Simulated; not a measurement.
## Electronic structure of C$_{2}$H$_{7}$BFNOSi (SMILES COC(=N)B[SiH2]F) in real space

Input

```
crystal:
  periodic: [false, false, false]
  atoms:
    - { symbol: C, position_ang: [-2.6474, 0.7432, -0.4921] }
    - { symbol: O, position_ang: [-1.5481, 0.0094, -0.8185] }
    - { symbol: C, position_ang: [-0.3829, 0.0923, -0.1076] }
    - { symbol: "N", position_ang: [-0.1723, 0.9077, 0.9149] }
    - { symbol: B, position_ang: [0.8475, -0.8305, -0.5663] }
    - { symbol: Si, position_ang: [2.5744, -0.8339, 0.3464] }
    - { symbol: F, position_ang: [2.3962, -1.3282, 1.9548] }
    - { symbol: H, position_ang: [-3.4674, 0.5614, -1.228] }
    - { symbol: H, position_ang: [-2.4549, 1.8872, -0.5412] }
    - { symbol: H, position_ang: [-3.0416, 0.5551, 0.548] }
    - { symbol: H, position_ang: [0.6124, 0.9926, 1.5103] }
    - { symbol: H, position_ang: [0.7154, -1.5233, -1.4656] }
    - { symbol: H, position_ang: [3.4169, -1.7706, -0.3535] }
    - { symbol: H, position_ang: [3.1388, 0.5083, 0.3273] }
basis:
  gaussian: { orbitals: def2-SVP }
hamiltonian:
  xc: b3lyp
  dispersion: d4
relax:
  f_tol: 0.015
  max_steps: 40
output:
  orbitals: {}
```

Command:

```sh
dft run input.yaml --threads 2 --pin off --max-ram 3072MiB --backend cpu --events-out ev --progress --plain --runs-dir out
```

The fields are those of the relaxed geometry.

All numbers below come from an electronic-structure code, RKS B3LYP-D4/def2-SVP.

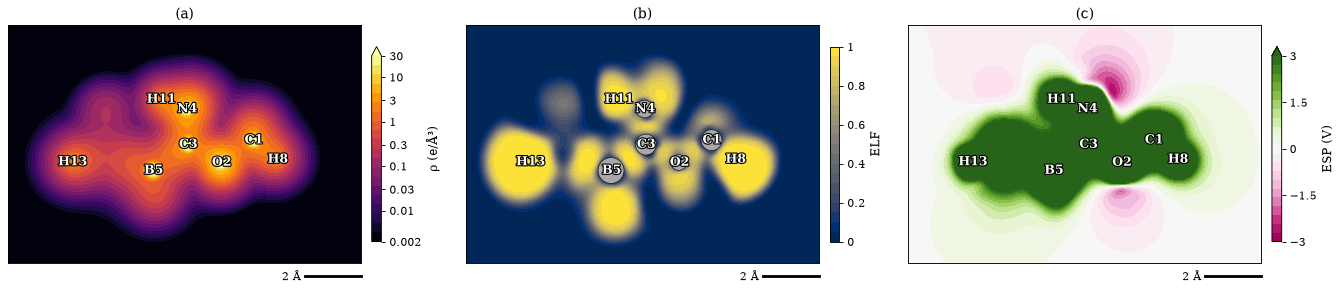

Figure 1. (a) total electron density; (b) electron localisation function; (c) molecular electrostatic potential on the plane of atoms C1, O2 and C3. Grey discs cover the atomic cores in the ELF map.

### Describe what can be read from this map.

Atoms in the plane: C, O, N, B and H.
C–N (1.28 Å): ρ is about 2.8 e/Å³ halfway; the ELF peaks at about 0.90 between the atoms; localised, covalent bonding.
C–O (1.35 Å): the density is about 2.4 e/Å³ at the midpoint, with its minimum of 2 e/Å³ about 0.5 Å from C; the ELF peaks at about 0.90 between the atoms: a shared but strongly polarised pair.
C–B (1.57 Å): the density is about 1.5 e/Å³ at the midpoint; the ELF peaks at about 1 between the atoms: localised, covalent bonding.
N–H (1.02 Å): the density is about 2.8 e/Å³ at the midpoint; the ELF climbs to about 1 towards the hydrogen, as it does in any bond to H; an ordinary covalent bond to hydrogen.
C–O (1.42 Å): the density is about 2 e/Å³ at the midpoint, with its minimum of 1.7 e/Å³ about 0.5 Å from C; the ELF peaks at about 0.90 between the atoms; a polar covalent bond.
The ELF also peaks beside O2 and N4, away from the bonds: lone-pair regions.
In this plane, outside the dense part of the molecule, the potential is most negative (−2.6 V) near N4.

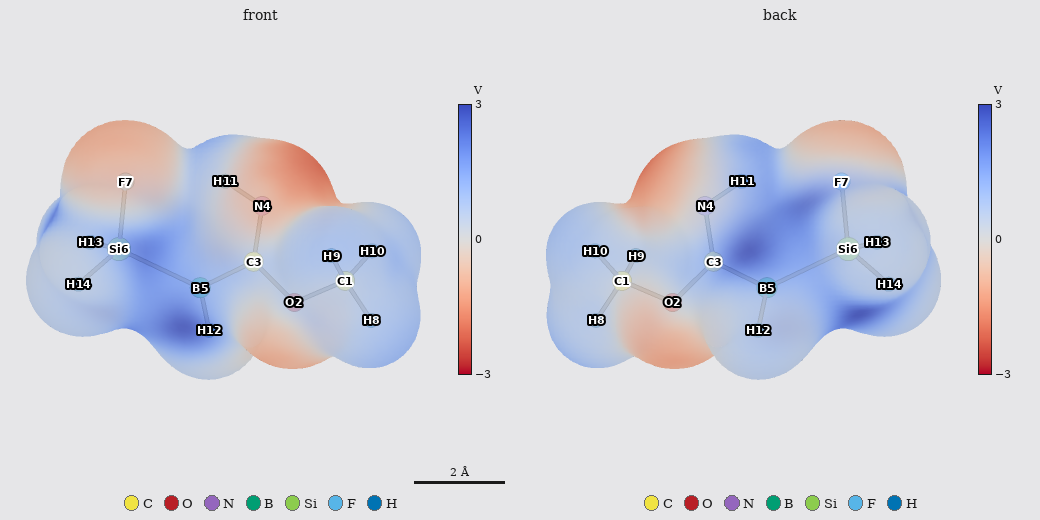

Figure 2. The electrostatic potential painted on the density surface at 0.004 e/bohr³, seen from the front and from behind; red is negative and blue positive.

### Which sites attract a positive test charge, and which a negative one?

A positive charge is drawn to the negative regions and a negative charge to the positive ones. The most negative region (about −1.9 V) lies over N4, the most positive (about +2.8 V) over B5 and Si6. N4 is a likely acceptor of a hydrogen bond.

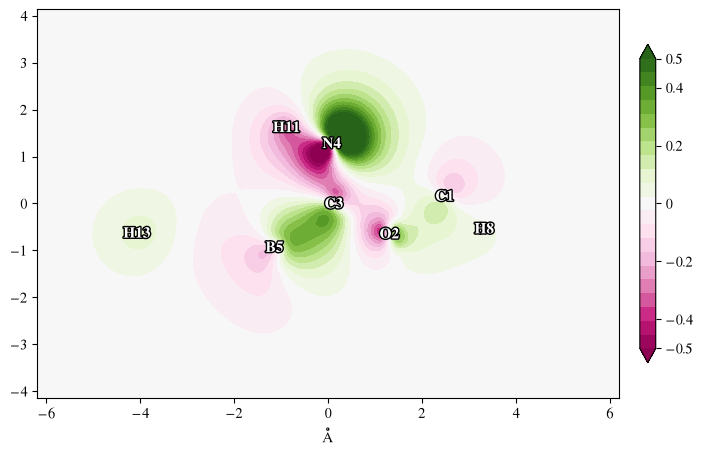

Figure 3. One frontier orbital on the plane of atoms C1, O2 and C3 (values in Å⁻³ᐟ²; the overall sign is arbitrary).

### Which orbital is it: HOMO or LUMO?

The HOMO, at −7.41 eV. It lies mainly on N4 (about 55 %), C3 (about 15 %), O2 (about 10 %) and B5 (about 10 %).

Run time: the B3LYP-D4/def2-SVP relaxation behind this (14 atoms in its input) took 4.1 min of wall time on 2 threads of Arm Neoverse N1, with a peak memory of 0.39 GiB. The host was shared, and the program was a development build.
